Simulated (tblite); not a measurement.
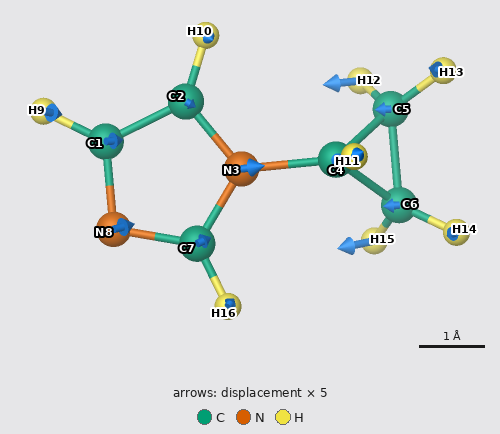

This is a relaxation of C$_{6}$H$_{8}$N$_{2}$. The starting structure is drawn; blue arrows show the displacements, 5 times their true length. The two geometries are superimposed by the best rigid fit.

Style: ball-and-stick. Shown face on.

Level of theory: GFN2-xTB geometry optimisation, gas phase (tblite). 

**Atoms of which element are displaced furthest, and by how much?**

Hydrogen: up to 0.14 Å, against 0.08 Å for nitrogen.

**Describe the change and its energy.**

The energy falls by 3.69 kcal/mol in 37 geometry steps. H15 moves most after the best rigid fit: 0.14 Å. Largest moves by element: H 0.14 Å, N 0.08 Å, C 0.07 Å. Near-neighbour distances that change, for instance: N3–C4 1.482 → 1.421 Å, C1–C2 1.393 → 1.364 Å, C7–N8 1.322 → 1.302 Å, C4–C6 1.520 → 1.500 Å. Among the angles between lasting bonds that change: C2–N3–C7 109.8° → 106.1°, N3–C4–C5 122.1° → 118.9°, C1–C2–N3 103.3° → 106.0°.

Time and hardware: the GFN2-xTB geometry optimisation behind this (16 atoms in its input) took 0.2 s on one thread of Arm Neoverse V1, with a peak memory of 0.18 GiB. The host was shared with other jobs, which can slow a run.
